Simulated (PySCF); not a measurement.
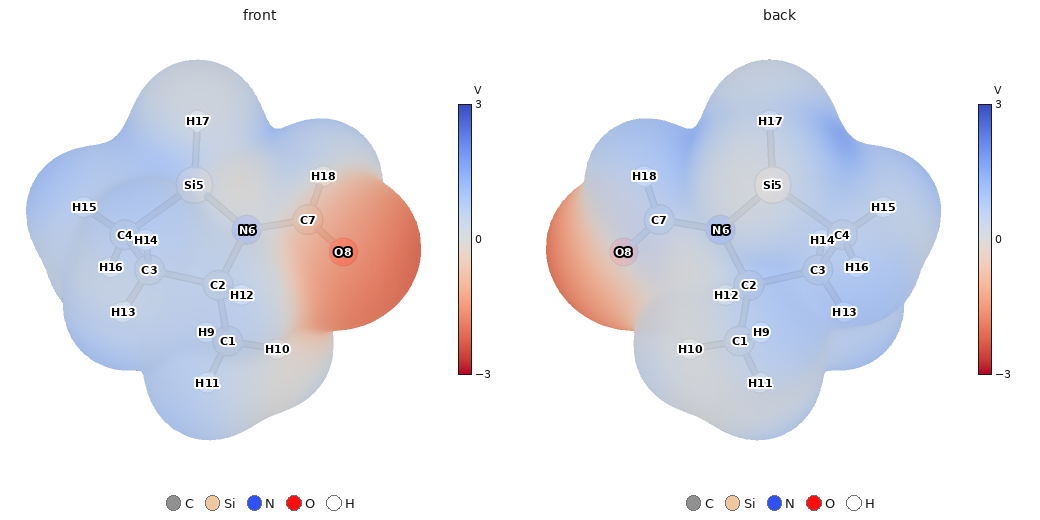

The picture shows: C5H10NOSi (doublet). The electrostatic potential painted on the density surface at 0.002 e/bohr³, seen from the front and from behind; the colour scale runs from red (negative) to blue (positive).

Geometry: GFN2-xTB.

These are results of UKS B3LYP, pcH-1 on C H N O Si, non-relativistic, mean-field spin-orbit, GIAO in PySCF 2.14.0, density-fitted response routines, not measurements.

| atom | x (Å) | y (Å) | z (Å) |
| --- | --- | --- | --- |
| C | 0.7524 | -1.6340 | -0.2511 |
| C | 0.3633 | -0.3989 | 0.5562 |
| C | -1.1371 | -0.3327 | 0.8490 |
| C | -1.8663 | 0.1553 | -0.4054 |
| Si | -0.6435 | 1.4203 | -1.1403 |
| N | 0.6944 | 0.8130 | -0.1841 |
| C | 1.9467 | 1.2978 | -0.1270 |
| O | 2.8618 | 0.8414 | 0.5144 |
| H | 0.2139 | -1.6565 | -1.1963 |
| H | 1.8197 | -1.6127 | -0.4575 |
| H | 0.5256 | -2.5363 | 0.3113 |
| H | 0.9426 | -0.3893 | 1.4859 |
| H | -1.5045 | -1.3058 | 1.1768 |
| H | -1.3021 | 0.3819 | 1.6581 |
| H | -2.8301 | 0.5943 | -0.1528 |
| H | -2.0659 | -0.6771 | -1.0798 |
| H | -0.8305 | 2.8374 | -0.8204 |
| H | 2.0507 | 2.2083 | -0.7486 |

Question: Describe the electrostatic potential map.

Answer: The most negative region (about −2.0 V) lies over O8, the most positive (about +1.4 V) over Si5. O8 is a likely acceptor of a hydrogen bond.

The PySCF run behind this (18 atoms in its input) took 1.7 min (wall time) on one thread of Intel Xeon at 2.6 GHz, with a peak memory of 1.1 GiB. The host was shared with other jobs.
